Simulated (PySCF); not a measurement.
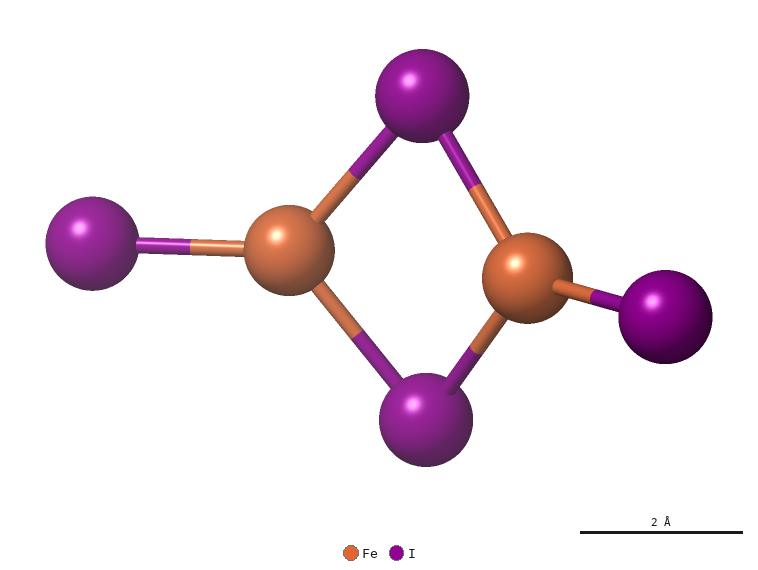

Every bond is drawn as one stick, whatever its order.

The species is neutral and a spin multiplicity 9. Computed geometry: PBE0-D3(BJ)/def2-SVP optimisation. No frequency run is at hand to confirm it as a minimum. Other spin states may lie lower.

### Give the formula.

Fe2I4, 6 atoms: 2 iron and 4 iodine.

### Count the bonded pairs by element.

6 Fe–I. Sticks follow a distance rule.

The PBE0-D3(BJ)/def2-SVP geometry optimisation behind this (6 atoms in its input) took 32 min of wall time on one thread of Arm Neoverse V1, with a peak memory of 1.2 GiB. The host was shared with other jobs, which can slow a run.
